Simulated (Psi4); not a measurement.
**SiSbNH6: single-point calculation**

System: SiSbNH6, SMILES [NH2][SbH][SiH3].
Method: r2SCAN/def2-SVP, RKS, core potentials def2 (Psi4 1.11).

The geometry comes from this level: PBE0-D4/def2-TZVP.

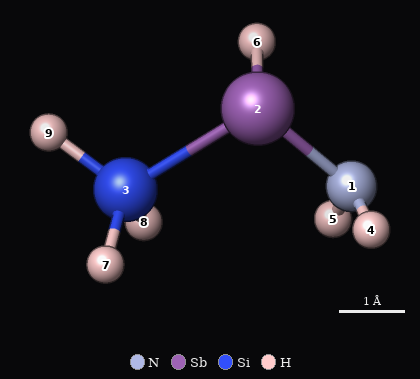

The input geometry (ball-and-stick view, seen on its broad side; atoms are numbered from 1 in the order of the input). Sticks mark near contacts.

**Input (run.py)**
```python
import psi4

psi4.set_memory(1600000000)
psi4.set_num_threads(1)
psi4.set_output_file('run.log', False)

mol = psi4.geometry("""
N     -0.047900     0.620300    -1.934300
Sb     1.099100     0.996000    -0.282300
Si     0.038700    -0.747700     1.308800
H      0.432500    -0.005800    -2.568300
H     -0.950100     0.214200    -1.720100
H      0.035500     2.193800     0.320100
H      0.619000    -2.091700     1.038700
H     -1.432400    -0.825300     1.086500
H      0.294000    -0.400200     2.733800
symmetry c1
""")

psi4.set_options({
    'basis': 'def2-SVP',
    'reference': 'rks',
    'scf_type': 'df',
    'guess': 'huckel',
})

e, wfn = psi4.energy("r2scan", return_wfn=True)
print(f'r2scan energy: {e:.10f} Eh')
```

Run on 1 thread of Intel Xeon (Sapphire Rapids), 16 GiB of memory available, shared host.

Launch command:
```bash
python run.py
```

**What the program printed**
```
h
    h
    h

    -----------------------------------------------------------------------

    Memory:     1.5 GiB
    Threads:    1
                ecpint, einsums, f̶o̶r̶t̶e̶, gauxc, gcp, g̶d̶m̶a̶, geometric, g̶p̶u̶_̶d̶f̶c̶c̶,
                i̶n̶t̶e̶g̶r̶a̶t̶o̶r̶x̶x̶, i̶p̶i̶, libefp, m̶d̶i̶, m̶p̶2̶d̶, m̶r̶c̶c̶, ooo,
                o̶p̶e̶n̶f̶e̶r̶m̶i̶o̶n̶p̶s̶i̶4̶, pcmsolver, p̶s̶i̶4̶f̶o̶c̶k̶c̶i̶, p̶s̶i̶x̶a̶s̶,
                p̶y̶e̶i̶n̶s̶u̶m̶s̶, r̶e̶s̶p̶, s̶i̶m̶i̶n̶t̶, s̶n̶s̶m̶p̶2̶,
                v̶2̶r̶d̶m̶_̶c̶a̶s̶s̶c̶f̶

   => Loading Basis Set <=

    Name: DEF2-SVP
    Role: ORBITAL
    Keyword: BASIS

    !!!  WARNING: ECP capability is in beta. Please check occupations closely.  !!!

         ---------------------------------------------------------
                                   SCF
                              RKS Reference
                        1 Threads,   1525 MiB Core
         ---------------------------------------------------------

  ==> Geometry <==

    Molecular point group: c1
    Full point group: C1

    Geometry (in Angstrom), charge = 0, multiplicity = 1:

       Center              X                  Y                   Z               Mass
    ------------   -----------------  -----------------  -----------------  -----------------
         N           -0.830990069989    -0.014668989351    -1.793985586058    14.003074004430
         SB           0.316009930011     0.361031010649    -0.141985586058   120.903812000000
         SI          -0.744390069989    -1.382668989351     1.449114413942    27.976926534650
         H           -0.350590069989    -0.640768989351    -2.427985586058     1.007825032230
         H           -1.733190069989    -0.420768989351    -1.579785586058     1.007825032230
         H           -0.747590069989     1.558831010649     0.460414413942     1.007825032230
         H           -0.164090069989    -2.726668989351     1.179014413942     1.007825032230
         H           -2.215490069989    -1.460268989351     1.226814413942     1.007825032230
         H           -0.489090069989    -1.035168989351     2.874114413942     1.007825032230

  Running in c1 symmetry.

  Rotational constants: A =      0.24643  B =      0.08699  C =      0.06784 [cm^-1]
  Rotational constants: A =   7387.72553  B =   2607.77509  C =   2033.69775 [MHz]
  Nuclear repulsion =  184.677133463012240

  Charge       = 0
  Multiplicity = 1
  Electrons    = 50
  Nalpha       = 25
  Nbeta        = 25

  ==> Algorithm <==

  SCF Algorithm Type is DF.
  DIIS enabled.
  MOM disabled.
  Fractional occupation disabled.
  Guess Type is HUCKEL.
  Energy threshold   = 1.00e-06
  Density threshold  = 1.00e-06
  Integral threshold = 1.00e-12

  ==> Primary Basis <==

  Basis Set: DEF2-SVP
    Blend: DEF2-SVP
    Number of shells: 42
    Number of basis functions: 88
    Number of Cartesian functions: 92
    Spherical Harmonics?: true
    Max angular momentum: 2

  Core potential: DEF2-SVP
    Number of shells: 4
    Number of ECP primitives: 18
    Number of ECP core electrons: 28
    Max angular momentum: 3

  ==> DFT Potential <==

   => LibXC <=

    Version 7.1.2

   => Composite Functional: R2SCAN <=

    r2SCAN Meta-GGA XC Functional  (0.1021/acs.jpclett.0c02405)

    Deriv               =              1
    GGA                 =           TRUE
    Meta                =           TRUE

    Exchange Hybrid     =          FALSE
    MP2 Hybrid          =          FALSE

   => Exchange Functionals <=

    1.0000   XC_MGGA_X_R2SCAN

   => Correlation Functionals <=

    1.0000   XC_MGGA_C_R2SCAN

   => LibXC Density Thresholds  <==

    XC_MGGA_C_R2SCAN:  1.00E-15
    XC_MGGA_X_R2SCAN:  1.00E-11

   => Molecular Quadrature <=

    Radial Scheme          =       TREUTLER
    Pruning Scheme         =           NONE
    Nuclear Scheme         =       TREUTLER

    Blocking Scheme        =         OCTREE
    BS radius alpha        =              1
    Pruning alpha          =              1
    Radial Points          =             75
    Spherical Points       =            302
    Total Points           =         193740
    Total Blocks           =           1503
    Max Points             =            256
    Max Functions          =             87
    Weights Tolerance      =       1.00E-15

   => Loading Basis Set <=

    Name: (DEF2-SVP AUX)
    Role: JKFIT
    Keyword: DF_BASIS_SCF

  ==> Integral Setup <==

  DFHelper Memory: AOs need 0.034 GiB; user supplied 0.176 GiB.
  SCF_SUBTYPE=INCORE selected. In-core MEM_DF algorithm will be used.
  Using in-core AOs.

  ==> MemDFJK: Density-Fitted J/K Matrices <==

    J tasked:                   Yes
    K tasked:                    No
    wK tasked:                   No
    Memory [MiB]:               180
    Algorithm:                 Core
    Schwarz Cutoff:           1E-12
    Mask sparsity (%):       2.1694
    Fitting Condition:        1E-10

   => Auxiliary Basis Set <=

  Basis Set: (DEF2-SVP AUX)
    Blend: DEF2-UNIVERSAL-JKFIT
    Number of shells: 145
    Number of basis functions: 531
    Number of Cartesian functions: 677
    Spherical Harmonics?: true
    Max angular momentum: 5

  Cached 100.0% of DFT collocation blocks in 0.942 [GiB].

  Minimum eigenvalue in the overlap matrix is 6.3248190146E-03.
  Reciprocal condition number of the overlap matrix is 1.3382208729E-03.
    Using symmetric orthogonalization.

  ==> Pre-Iterations <==

   -------------------------------------------------------
    Irrep   Nso     Nmo     Nalpha   Nbeta   Ndocc  Nsocc
   -------------------------------------------------------
     A         88      88      25      25      25       0
   -------------------------------------------------------
    Total      88      88      25      25      25       0
   -------------------------------------------------------

  ==> Iterations <==

                           Total Energy        Delta E     RMS |[F,P]|

   @DF-RKS iter   1:  -587.07489827436348   -5.87075e+02   2.06323e-02 DIIS/ADIIS
   @DF-RKS iter   2:  -587.66251501126715   -5.87617e-01   7.36255e-03 DIIS/ADIIS
   @DF-RKS iter   3:  -587.67963894979528   -1.71239e-02   7.31827e-03 DIIS/ADIIS
   @DF-RKS iter   4:  -587.95980068359597   -2.80162e-01   2.30615e-03 DIIS/ADIIS
   @DF-RKS iter   5:  -587.97566339583102   -1.58627e-02   9.83458e-04 DIIS/ADIIS
   @DF-RKS iter   6:  -587.97960803123635   -3.94464e-03   2.43828e-04 DIIS/ADIIS
   @DF-RKS iter   7:  -587.97989878506132   -2.90754e-04   3.57587e-05 DIIS
   @DF-RKS iter   8:  -587.97990650549832   -7.72044e-06   5.99550e-06 DIIS
   @DF-RKS iter   9:  -587.97990673464801   -2.29150e-07   1.59563e-06 DIIS
   @DF-RKS iter  10:  -587.97990674927507   -1.46271e-08   5.03558e-07 DIIS
  Energy and wave function converged.

  ==> Post-Iterations <==

   Electrons on quadrature grid:
      Ntotal   =   50.0000334431 ; deviation = 3.344e-05

    Orbital Energies [Eh]
    ---------------------

    Doubly Occupied:

       1A    -65.814658     2A    -14.159379     3A     -5.654559
       4A     -5.208357     5A     -3.882430     6A     -3.879853
       7A     -3.875778     8A     -3.553054     9A     -3.552376
      10A     -3.552321    11A     -1.244722    12A     -1.242570
      13A     -1.239686    14A     -1.237726    15A     -1.235902
      16A     -0.792507    17A     -0.546244    18A     -0.482146
      19A     -0.442317    20A     -0.342984    21A     -0.329265
      22A     -0.325341    23A     -0.298066    24A     -0.233212
      25A     -0.214048

    Virtual:

      26A     -0.044559    27A     -0.017490    28A      0.010789
      29A      0.033648    30A      0.052757    31A      0.064646
      32A      0.106144    33A      0.142157    34A      0.217447
      35A      0.270303    36A      0.277778    37A      0.283697
      38A      0.302959    39A      0.312267    40A      0.328412
      41A      0.333770    42A      0.347101    43A      0.370533
      44A      0.422633    45A      0.472189    46A      0.518442
      47A      0.521621    48A      0.566712    49A      0.572372
      50A      0.578857    51A      0.598435    52A      0.639077
      53A      0.662287    54A      0.728025    55A      0.813411
      56A      0.876203    57A      0.889440    58A      0.899484
      59A      0.917374    60A      0.942444    61A      1.061284
      62A      1.318321    63A      1.365952    64A      1.442682
      65A      1.492116    66A      1.502133    67A      1.564470
      68A      1.576819    69A      1.670118    70A      1.731715
      71A      1.735082    72A      1.746764    73A      1.811014
      74A      1.893298    75A      2.000320    76A      2.144213
      77A      2.157794    78A      2.213624    79A      2.218125
      80A      2.539786    81A      2.604143    82A      2.783792
      83A      3.126286    84A      3.407021    85A     18.340498
      86A     18.482557    87A     18.826647    88A     54.565020

    Final Occupation by Irrep:
              A
    DOCC [    25 ]
    NA   [    25 ]
    NB   [    25 ]

  @DF-RKS Final Energy:  -587.97990674927507

   => Energetics <=

    Nuclear Repulsion Energy =            184.6771334630122396
    One-Electron Energy =               -1267.1820961098312637
    Two-Electron Energy =                 543.9986049786020885
    DFT Exchange-Correlation Energy =     -49.4735490810582448
    Empirical Dispersion Energy =           0.0000000000000000
    VV10 Nonlocal Energy =                  0.0000000000000000
    Total Energy =                       -587.9799067492750737

Computation Completed

Properties will be evaluated at   0.000000,   0.000000,   0.000000 [a0]

Properties computed using the SCF density matrix

 Multipole Moments:

 ------------------------------------------------------------------------------------
     Multipole            Electronic (a.u.)      Nuclear  (a.u.)        Total (a.u.)
 ------------------------------------------------------------------------------------

 L = 1.  Multiply by 2.5417464519 to convert [e a0] to [Debye]
 Dipole X            :         27.7559929          -27.7226668            0.0333261
 Dipole Y            :         29.6296071          -30.0110231           -0.3814159
 Dipole Z            :        -11.7972801           11.7099160           -0.0873641
 Magnitude           :                                                    0.3927101

 ------------------------------------------------------------------------------------

	total time  =         10 seconds =       0.17 minutes
```

**Standard output**
```
r2scan energy: -587.9799067493 Eh
```

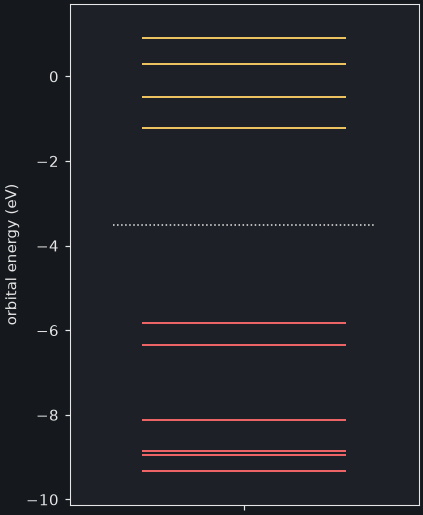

Orbital energies near the frontier; the dotted line parts filled from empty levels, and levels within 0.02 eV of each other stand side by side. Highest filled −5.82 eV, lowest empty −1.21 eV, 4.61 eV apart.

**Summary**

```csv
quantity,value
outcome,converged
total energy,−587.979907 hartree
basis functions,88
HOMO,−5.82 eV
LUMO,−1.21 eV
dipole moment,1.00 D
wall time,11 s
peak memory,1.2 GiB
```
